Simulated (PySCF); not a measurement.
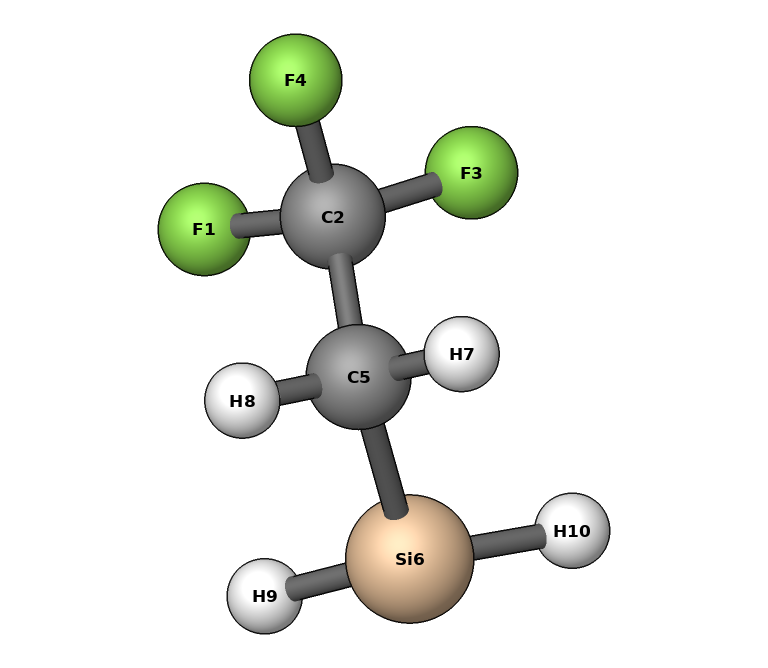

The questions are on Mulliken spin populations. State: neutral, doublet. Computed geometry: GFN2-xTB optimisation. No frequency run is at hand to confirm it as a minimum. Level of theory: UKS B3LYP, pcH-1 on C F H Si, non-relativistic (PySCF 2.14.0).

Give the Mulliken spin populations atom by atom.

| atom | value (e) |
| --- | --- |
| F1 | 0.00 |
| C2 | 0.01 |
| F3 | 0.00 |
| F4 | 0.00 |
| C5 | −0.02 |
| Si6 | 1.00 |
| H7 | 0.00 |
| H8 | 0.00 |
| H9 | 0.00 |
| H10 | 0.00 |

Mulliken values depend strongly on the basis set. The geometry is semi-empirical. Around Si such bond lengths and angles can be off by a tenth of an ångström or more and by several degrees, and values that hang on the shape move with them.

Run time: the PySCF run behind this (10 atoms in its input) took 33 s (wall time) on one thread of Arm Neoverse V2, with a peak memory of 0.69 GiB. The host was shared with other jobs.
